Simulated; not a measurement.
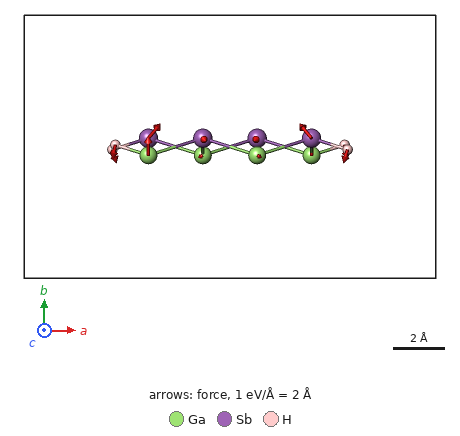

Starting geometry of a wire of composition GaSbH with the computed forces as red arrows. Style: ball-and-stick. Shown: the cell of the calculation, with the vacuum cut short, along the c axis.

Case: armchair ribbon, 4 formula units a period, edges capped with H.

Theory: DFT PBEsol, scalar-relativistic, plane waves, PAW.

The input:
```yaml
crystal:
  lattice:
    - [18.3, 0.0, 0.0]
    - [0.0, 10.0, 0.0]
    - [0.0, 0.0, 7.4659244539]
  atoms:
    - { symbol: Ga, position: [0.6766579301, 0.4661350181, 0.3333333333] }
    - { symbol: Ga, position: [0.4411140233, 0.4661350181, 0.3333333333] }
    - { symbol: Ga, position: [0.5588859767, 0.4661350181, 0.8333333333] }
    - { symbol: Ga, position: [0.3233420699, 0.4661350181, 0.8333333333] }
    - { symbol: Sb, position: [0.5588859767, 0.5338649819, 0.1666666667] }
    - { symbol: Sb, position: [0.6766579301, 0.5338649819, 0.6666666667] }
    - { symbol: Sb, position: [0.3233420699, 0.5338649819, 0.1666666667] }
    - { symbol: Sb, position: [0.4411140233, 0.5338649819, 0.6666666667] }
    - { symbol: H, position: [0.7483486736, 0.5073639468, 0.2318791507] }
    - { symbol: H, position: [0.2516513264, 0.5073639468, 0.7318791507] }
    - { symbol: H, position: [0.7547414788, 0.4889595882, 0.7771677191] }
    - { symbol: H, position: [0.2452585212, 0.4889595882, 0.2771677191] }
basis:
  ecutwfc: 420
kpoints:
  mp_grid: { grid: [1, 1, 5] }
hamiltonian:
  xc: pbesol
scf:
  occupations: { method: gaussian, width: 0.05 }
output:
  forces: true
  stress: true
  eigenvalues: true
  populations: true
  write_density: true
  write_potential: true
  elf: true
  volumetric_format: npy
relax:
  adjacent_minimum: "off"
  f_tol: 0.02
  max_steps: 45
  cell: { fix: [a, b, alpha, beta, gamma], stress_tol: 0.03 }
```

Launched with:
```bash
dft run input.yaml --threads 4 --pin off --max-ram 11264MiB --backend cpu --events-out ev --progress --plain --runs-dir out
```

**Is this structure relaxed? If not, where do the atoms go?**

It isn't relaxed: the largest force vector, on Sb atoms, is 0.46 eV/Å. The final displacements have little in common with the starting forces (cosine between the two patterns 0.22). After 25 accepted moves (28 points after the start) the energy has fallen by 0.921 eV per cell of the calculation. Largest force component: 0.39 eV/Å at the start, 0.0062 eV/Å at the end. The line search rejected the trial steps at points 7, 16 of the run, counted from 0. At 1 point the geometry stayed and the basis and grid were re-selected for the new cell (energy shift of 4.2 meV per cell of the calculation at most each time). The largest moves relative to the structure's centre, 2.72 Å, are those of H9 and H10. By element the largest moves are H 2.72 Å, Sb 1.34 Å, Ga 1.32 Å. Along the periodic axis the drawn cell goes c 7.466 → 7.073 Å (−5.3 %). Among the contacts that change: Ga2–Sb7 2.579 → 2.628 Å, Ga1–Sb5 2.579 → 2.598 Å, Ga2–Sb5 2.579 → 2.594 Å, Sb6–H11 1.710 → 1.724 Å. Among the angles between lasting bonds that change: Ga3–Sb8–Ga4 113.4° → 88.6°, Ga3–Sb6–H11 113.4° → 89.9°, Ga1–Sb6–Ga3 113.4° → 95.7°.

Timing: the PBEsol cell relaxation behind this (12 atoms in its input) took 2.7 min of wall time on 4 threads of Intel Xeon 6975P-C (Granite Rapids), with a peak memory of 1.8 GiB. The host was shared, and the program was a development build.
